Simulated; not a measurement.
# Geometry relaxation, with input and output: C2H8OSi (part 2 of 2)

C2H8OSi; RKS PBE0-D4/def2-TZVP. The geometry is a transition state displaced along its imaginary mode. The reaction was set up to form Si1–H4 and to break Si1–C2 and C3–H4 (atoms counted from 1 in the order of the input); sticks are drawn by distance alone.

Geometry of the input (Å):
```
Si 0.3632  0.8281  -0.3054
C  -0.0683  -1.4949  0.0717
C  -1.1444  -0.8968  0.5333
H  -0.9420  1.1538  0.2695
H  -0.0878  0.3770  -1.7209
H  1.1459  0.5595  1.0281
O  1.3820  1.9828  -0.9047
H  0.7369  -1.7425  0.7474
H  -0.0499  -1.8839  -0.9368
H  -2.0649  -0.6865  -0.0767
H  -1.2807  -0.5649  1.5854
H  2.0103  2.3680  -0.2910
```

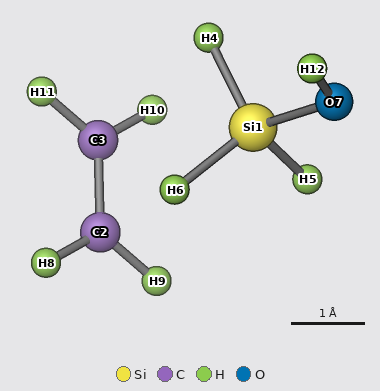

**Figure 1.** The geometry at step 20 of the log (ball-and-stick view, seen at a tilt; atoms are numbered from 1 in the order of the input).

### Trajectory as extended XYZ, continued
```
12
Properties=species:S:1:pos:R:3:forces:R:3 step=5 energy=-12122.82558
Si    0.5744    1.2005   -0.4185   -0.0170   0.2135   0.0036
C    -0.3080   -1.8412    0.1876   -0.0163   0.0112   0.0257
C    -1.3722   -1.1934    0.6426    0.0636  -0.1356  -0.0035
H    -0.7176    1.6629    0.1793    0.1087  -0.0788  -0.0551
H     0.3014    0.3767   -1.6188    0.0494  -0.0008   0.0572
H     1.3537    0.4969    0.6362   -0.0099  -0.0508  -0.0705
O     1.4753    2.4819   -0.9605   -0.0250  -0.0452   0.0778
H     0.5458   -2.0565    0.8236   -0.0729   0.0012  -0.0156
H    -0.2356   -2.1712   -0.8444   -0.0435  -0.0036   0.0548
H    -2.2243   -0.9813    0.0093   -0.0360   0.0242  -0.0600
H    -1.4417   -0.8619    1.6717    0.0192   0.0105   0.0403
H     2.0489    2.8865   -0.3082   -0.0203   0.0545  -0.0547
12
Properties=species:S:1:pos:R:3:forces:R:3 step=7 energy=-12122.85824
Si    0.6913    1.2412   -0.4435    0.0093   0.0128   0.0126
C    -0.3878   -1.9337    0.2210    0.0087  -0.0131   0.0069
C    -1.4236   -1.2340    0.6582   -0.0061  -0.0027   0.0042
H    -0.5886    1.6312    0.2099    0.0023  -0.0083  -0.0093
H     0.4269    0.4280   -1.6503    0.0019   0.0091  -0.0060
H     1.5066    0.4839    0.5440    0.0088  -0.0045  -0.0064
O     1.5173    2.5680   -0.9808   -0.0304  -0.0543  -0.0268
H     0.4376   -2.1966    0.8736    0.0059   0.0180  -0.0071
H    -0.3224   -2.2724   -0.8072   -0.0145  -0.0205   0.0049
H    -2.2551   -0.9820    0.0095    0.0054   0.0265  -0.0122
H    -1.4842   -0.8875    1.6840   -0.0107  -0.0168   0.0091
H     1.8821    3.1539   -0.3186    0.0194   0.0538   0.0300
12
Properties=species:S:1:pos:R:3:forces:R:3 step=9 energy=-12122.85978
Si    0.7105    1.2384   -0.4434   -0.0165  -0.0279   0.0152
C    -0.3983   -1.9433    0.2254   -0.0130  -0.0017   0.0009
C    -1.4287   -1.2335    0.6598    0.0107  -0.0002  -0.0009
H    -0.5691    1.6173    0.2162    0.0000  -0.0028   0.0045
H     0.4443    0.4330   -1.6554    0.0053   0.0030   0.0004
H     1.5338    0.4742    0.5324    0.0018  -0.0005  -0.0024
O     1.5231    2.5711   -0.9787    0.0258   0.0436  -0.0202
H     0.4235   -2.2133    0.8795   -0.0049  -0.0070   0.0051
H    -0.3347   -2.2838   -0.8024    0.0013   0.0052   0.0002
H    -2.2496   -0.9614    0.0052   -0.0018  -0.0056   0.0006
H    -1.4943   -0.8960    1.6885    0.0024   0.0041  -0.0035
H     1.8396    3.1972   -0.3271   -0.0111  -0.0101   0.0000
12
Properties=species:S:1:pos:R:3:forces:R:3 step=11 energy=-12122.86017 accepted=F
Si    0.7268    1.2391   -0.4465    0.0288   0.0232  -0.0115
C    -0.4124   -1.9689    0.2358   -0.0205  -0.0402   0.0183
C    -1.4250   -1.2248    0.6547    0.0407   0.0442  -0.0281
H    -0.5462    1.5937    0.2374   -0.0074   0.0048   0.0026
H     0.4570    0.4455   -1.6655   -0.0019  -0.0044   0.0056
H     1.5737    0.4729    0.5079   -0.0040   0.0004  -0.0069
O     1.5126    2.5920   -0.9796    0.0042   0.0256   0.0547
H     0.3869   -2.2717    0.9040   -0.0049   0.0206  -0.0111
H    -0.3468   -2.3155   -0.7900    0.0007   0.0078   0.0027
H    -2.2250   -0.9234   -0.0131    0.0006  -0.0132   0.0097
H    -1.4883   -0.8751    1.6793   -0.0154  -0.0186   0.0078
H     1.7868    3.2361   -0.3245   -0.0209  -0.0504  -0.0440
12
Properties=species:S:1:pos:R:3:forces:R:3 step=13 energy=-12122.86050
Si    0.7252    1.2398   -0.4464    0.0054   0.0061  -0.0027
C    -0.4117   -1.9688    0.2366    0.0029   0.0047   0.0020
C    -1.4240   -1.2234    0.6535    0.0068   0.0018  -0.0069
H    -0.5470    1.5969    0.2388    0.0002   0.0001   0.0013
H     0.4518    0.4445   -1.6633   -0.0013  -0.0002   0.0001
H     1.5724    0.4723    0.5061   -0.0012   0.0008  -0.0008
O     1.5113    2.5912   -0.9803    0.0014   0.0043   0.0124
H     0.3892   -2.2665    0.9047   -0.0062   0.0010  -0.0022
H    -0.3421   -2.3109   -0.7902   -0.0020  -0.0017   0.0023
H    -2.2250   -0.9254   -0.0144    0.0025  -0.0029   0.0032
H    -1.4933   -0.8804    1.6801   -0.0034  -0.0025   0.0014
H     1.7932    3.2305   -0.3252   -0.0052  -0.0116  -0.0101
12
Properties=species:S:1:pos:R:3:forces:R:3 step=15 energy=-12122.86053
Si    0.7253    1.2400   -0.4467   -0.0014   0.0017   0.0018
C    -0.4107   -1.9692    0.2386   -0.0021  -0.0024   0.0042
C    -1.4233   -1.2222    0.6517    0.0010  -0.0009  -0.0025
H    -0.5435    1.5966    0.2454    0.0018  -0.0006  -0.0005
H     0.4459    0.4467   -1.6635   -0.0010   0.0005  -0.0005
H     1.5763    0.4703    0.5006    0.0000   0.0001  -0.0008
O     1.5093    2.5921   -0.9814    0.0017   0.0028   0.0057
H     0.3852   -2.2713    0.9106   -0.0026   0.0027  -0.0025
H    -0.3376   -2.3108   -0.7882    0.0017   0.0018   0.0000
H    -2.2204   -0.9213   -0.0196    0.0028  -0.0013   0.0015
H    -1.4980   -0.8820    1.6788   -0.0003   0.0003  -0.0008
H     1.7915    3.2310   -0.3263   -0.0017  -0.0050  -0.0055
12
Properties=species:S:1:pos:R:3:forces:R:3 step=17 energy=-12122.86065
Si    0.7202    1.2407   -0.4463   -0.0225  -0.0222   0.0088
C    -0.4034   -1.9676    0.2488    0.0054   0.0114  -0.0097
C    -1.4255   -1.2237    0.6432   -0.0074   0.0113   0.0120
H    -0.5293    1.6011    0.2796    0.0101  -0.0040  -0.0058
H     0.4047    0.4602   -1.6632    0.0028   0.0055   0.0068
H     1.5872    0.4563    0.4744   -0.0012   0.0001  -0.0045
O     1.5019    2.5906   -0.9874    0.0008   0.0004  -0.0178
H     0.3766   -2.2734    0.9373    0.0001  -0.0077   0.0001
H    -0.3040   -2.2977   -0.7798    0.0003  -0.0032   0.0108
H    -2.2051   -0.9156   -0.0452   -0.0007  -0.0043   0.0013
H    -1.5257   -0.8918    1.6714    0.0015  -0.0071  -0.0140
H     1.8024    3.2208   -0.3328    0.0108   0.0199   0.0122
12
Properties=species:S:1:pos:R:3:forces:R:3 step=18 energy=-12122.86070
Si    0.7172    1.2410   -0.4463   -0.0359  -0.0390   0.0120
C    -0.3977   -1.9651    0.2569    0.0026   0.0131  -0.0148
C    -1.4281   -1.2247    0.6367   -0.0095   0.0135   0.0176
H    -0.5171    1.6026    0.3063    0.0232  -0.0082  -0.0137
H     0.3741    0.4720   -1.6641    0.0067   0.0128   0.0196
H     1.5975    0.4444    0.4518   -0.0084   0.0050  -0.0115
O     1.4959    2.5908   -0.9914    0.0049   0.0111  -0.0132
H     0.3700   -2.2736    0.9583   -0.0048  -0.0068  -0.0076
H    -0.2790   -2.2893   -0.7721   -0.0004   0.0006   0.0289
H    -2.1955   -0.9140   -0.0646    0.0068  -0.0071   0.0092
H    -1.5478   -0.8984    1.6651    0.0042  -0.0131  -0.0327
H     1.8106    3.2141   -0.3367    0.0106   0.0180   0.0062
12
Properties=species:S:1:pos:R:3:forces:R:3 step=20 energy=-12122.86101
Si    0.7137    1.2416   -0.4483   -0.0058  -0.0183  -0.0017
C    -0.3880   -1.9576    0.2749   -0.0220   0.0110   0.0064
C    -1.4381   -1.2282    0.6233    0.0236  -0.0151  -0.0168
H    -0.4875    1.5958    0.3595    0.0265  -0.0075  -0.0155
H     0.3185    0.5041   -1.6704    0.0056   0.0151   0.0281
H     1.6220    0.4156    0.3956   -0.0220   0.0189  -0.0190
O     1.4835    2.5982   -0.9937    0.0158   0.0289   0.0553
H     0.3616   -2.2589    0.9992   -0.0144   0.0079  -0.0153
H    -0.2364   -2.2844   -0.7489   -0.0029   0.0073   0.0250
H    -2.1890   -0.9287   -0.1009    0.0165  -0.0049   0.0167
H    -1.5907   -0.9019    1.6467    0.0002  -0.0062  -0.0164
H     1.8305    3.2045   -0.3371   -0.0212  -0.0371  -0.0468
12
Properties=species:S:1:pos:R:3:forces:R:3 step=22 energy=-12122.86151
Si    0.7045    1.2422   -0.4474   -0.0147  -0.0101   0.0096
C    -0.3770   -1.9551    0.2941    0.0138   0.0013  -0.0068
C    -1.4408   -1.2297    0.6044    0.0018   0.0244   0.0078
H    -0.4544    1.5935    0.4203    0.0170  -0.0056  -0.0139
H     0.2455    0.5354   -1.6645    0.0087   0.0109   0.0175
H     1.6371    0.3890    0.3397   -0.0099   0.0077  -0.0148
O     1.4667    2.6008   -0.9972   -0.0019  -0.0069   0.0052
H     0.3470   -2.2539    1.0446   -0.0103  -0.0026  -0.0057
H    -0.1851   -2.2779   -0.7239   -0.0057   0.0014   0.0165
H    -2.1630   -0.9277   -0.1469    0.0016  -0.0106   0.0101
H    -1.6312   -0.9041    1.6219   -0.0017  -0.0137  -0.0215
H     1.8509    3.1872   -0.3450    0.0015   0.0039  -0.0041
12
Properties=species:S:1:pos:R:3:forces:R:3 step=24 energy=-12122.86182
Si    0.7007    1.2436   -0.4466   -0.0058  -0.0092  -0.0019
C    -0.3696   -1.9501    0.3073   -0.0087   0.0094   0.0027
C    -1.4452   -1.2314    0.5926    0.0104  -0.0072   0.0018
H    -0.4286    1.5898    0.4597    0.0070  -0.0023  -0.0024
H     0.2014    0.5589   -1.6595   -0.0004   0.0023   0.0034
H     1.6504    0.3712    0.2964   -0.0045   0.0029  -0.0019
O     1.4562    2.6044   -0.9997    0.0177   0.0222   0.0311
H     0.3369   -2.2470    1.0752   -0.0092   0.0023  -0.0086
H    -0.1516   -2.2715   -0.7059   -0.0037   0.0053   0.0144
H    -2.1523   -0.9350   -0.1752    0.0075  -0.0041   0.0083
H    -1.6640   -0.9111    1.6059    0.0036  -0.0053  -0.0183
H     1.8658    3.1779   -0.3505   -0.0139  -0.0161  -0.0287
12
Properties=species:S:1:pos:R:3:forces:R:3 step=26 energy=-12122.86200
Si    0.6967    1.2441   -0.4463   -0.0105  -0.0130   0.0008
C    -0.3625   -1.9448    0.3190   -0.0096   0.0075   0.0036
C    -1.4490   -1.2338    0.5819    0.0059  -0.0108   0.0038
H    -0.4048    1.5872    0.4951    0.0106  -0.0035  -0.0076
H     0.1593    0.5797   -1.6548    0.0037   0.0055   0.0106
H     1.6588    0.3542    0.2598   -0.0074   0.0055  -0.0061
O     1.4484    2.6062   -1.0015    0.0153   0.0162   0.0258
H     0.3285   -2.2389    1.1019   -0.0077   0.0041  -0.0108
H    -0.1205   -2.2630   -0.6897   -0.0033   0.0049   0.0146
H    -2.1415   -0.9416   -0.2006    0.0093  -0.0014   0.0087
H    -1.6923   -0.9173    1.5908    0.0052  -0.0043  -0.0198
H     1.8791    3.1679   -0.3559   -0.0114  -0.0107  -0.0236
12
Properties=species:S:1:pos:R:3:forces:R:3 step=28 energy=-12122.86214
Si    0.6969    1.2436   -0.4444   -0.0013  -0.0016  -0.0054
C    -0.3598   -1.9417    0.3262    0.0024   0.0056  -0.0014
C    -1.4531   -1.2368    0.5748   -0.0018  -0.0042   0.0003
H    -0.3858    1.5849    0.5184    0.0061  -0.0014  -0.0002
H     0.1348    0.5933   -1.6488    0.0012   0.0023   0.0031
H     1.6652    0.3403    0.2351   -0.0039   0.0042   0.0004
O     1.4469    2.6058   -1.0015   -0.0026  -0.0030  -0.0030
H     0.3239   -2.2300    1.1171   -0.0010   0.0006  -0.0009
H    -0.1035   -2.2591   -0.6789   -0.0022  -0.0025   0.0034
H    -2.1378   -0.9503   -0.2162    0.0028   0.0018   0.0008
H    -1.7098   -0.9193    1.5795   -0.0001  -0.0014  -0.0018
H     1.8821    3.1692   -0.3614    0.0006  -0.0003   0.0046
12
Properties=species:S:1:pos:R:3:forces:R:3 step=30 energy=-12122.86218
Si    0.6952    1.2446   -0.4456   -0.0046  -0.0048   0.0060
C    -0.3569   -1.9401    0.3332   -0.0006   0.0105  -0.0001
C    -1.4564   -1.2402    0.5689    0.0091   0.0043  -0.0014
H    -0.3703    1.5827    0.5376    0.0045  -0.0016  -0.0062
H     0.1120    0.6073   -1.6471    0.0030   0.0026   0.0071
H     1.6690    0.3317    0.2133   -0.0038   0.0027  -0.0053
O     1.4433    2.6081   -1.0018    0.0047   0.0063   0.0034
H     0.3205   -2.2224    1.1319   -0.0053  -0.0019  -0.0037
H    -0.0883   -2.2582   -0.6686   -0.0036  -0.0020   0.0066
H    -2.1331   -0.9568   -0.2301    0.0012  -0.0049   0.0045
H    -1.7244   -0.9207    1.5703   -0.0004  -0.0057  -0.0062
H     1.8895    3.1638   -0.3621   -0.0042  -0.0056  -0.0048
12
Properties=species:S:1:pos:R:3:forces:R:3 step=32 energy=-12122.86222
Si    0.6939    1.2452   -0.4441   -0.0053  -0.0113  -0.0045
C    -0.3537   -1.9372    0.3385   -0.0050   0.0033   0.0014
C    -1.4581   -1.2412    0.5627    0.0057  -0.0008  -0.0001
H    -0.3573    1.5810    0.5549    0.0061  -0.0010  -0.0022
H     0.0923    0.6184   -1.6420    0.0014   0.0028   0.0046
H     1.6727    0.3226    0.1934   -0.0042   0.0055   0.0001
O     1.4402    2.6091   -1.0016    0.0057   0.0087   0.0066
H     0.3180   -2.2143    1.1438   -0.0038   0.0003  -0.0038
H    -0.0765   -2.2593   -0.6596   -0.0010   0.0022   0.0051
H    -2.1300   -0.9645   -0.2428    0.0024  -0.0029   0.0039
H    -1.7362   -0.9201    1.5607    0.0018  -0.0021  -0.0060
H     1.8949    3.1602   -0.3640   -0.0036  -0.0046  -0.0052
12
Properties=species:S:1:pos:R:3:forces:R:3 step=34 energy=-12122.86223
Si    0.6931    1.2453   -0.4454   -0.0014  -0.0035   0.0034
C    -0.3521   -1.9356    0.3418   -0.0044  -0.0033   0.0009
C    -1.4591   -1.2421    0.5602    0.0019  -0.0001  -0.0005
H    -0.3502    1.5792    0.5622    0.0014  -0.0007  -0.0025
H     0.0825    0.6253   -1.6421    0.0013   0.0010   0.0029
H     1.6735    0.3185    0.1830   -0.0021   0.0016  -0.0023
O     1.4391    2.6103   -1.0008    0.0019   0.0035   0.0002
H     0.3166   -2.2103    1.1502   -0.0007   0.0011  -0.0015
H    -0.0706   -2.2595   -0.6545    0.0011   0.0030   0.0014
H    -2.1285   -0.9687   -0.2483    0.0008  -0.0014   0.0015
H    -1.7421   -0.9202    1.5565    0.0013   0.0006  -0.0020
H     1.8979    3.1578   -0.3630   -0.0011  -0.0018  -0.0015
```

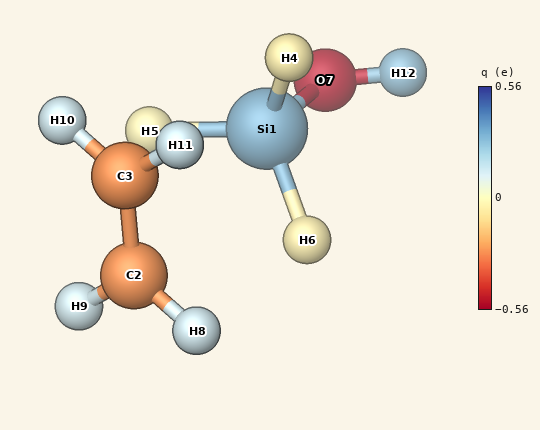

**Figure 2.** Mulliken charges, as the colour of each atom (ball-and-stick view, seen at a tilt; atoms are numbered from 1 in the order of the input). By element: Si +0.33, C −0.26, H −0.05 to +0.32 and O −0.53 e.

A run of the PBE0-D4/def2-TZVP calculation behind this (12 atoms in its input) needed 75 s on 4 threads of Arm Neoverse V1. The command was `dft run in.yaml --threads 4 --pin off --events-out ev --progress --plain --max-ram 9574MiB`. The host was shared, so the time is rough. The program was a development build.
